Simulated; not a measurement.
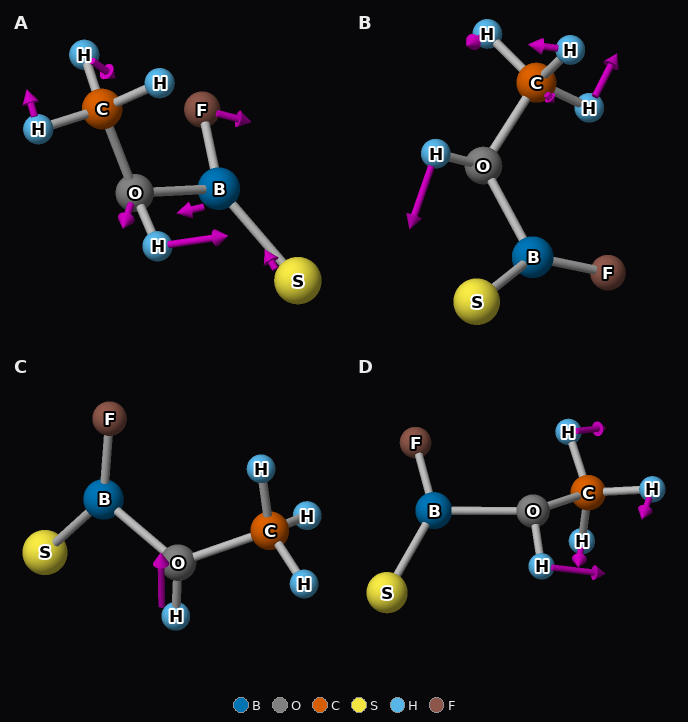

4 normal modes of one molecule or complex, as arrows. Harmonic vibrations computed with RKS PBE0-D4/def2-TZVP at a stationary point of the same level.

> Match the panels to the wavenumbers 417 cm⁻¹, 1101 cm⁻¹, 1305 cm⁻¹, 3624 cm⁻¹.

A: 417 cm⁻¹, angle bending
B: 1305 cm⁻¹
C: 3624 cm⁻¹, O–H stretching
D: 1101 cm⁻¹, angle bending

A run of the PBE0-D4/def2-TZVP vibrational analysis behind this (9 atoms in its input) took 1.7 min (wall time) on 4 threads of Arm Neoverse V1. The host was shared with other jobs. The program was a development build.
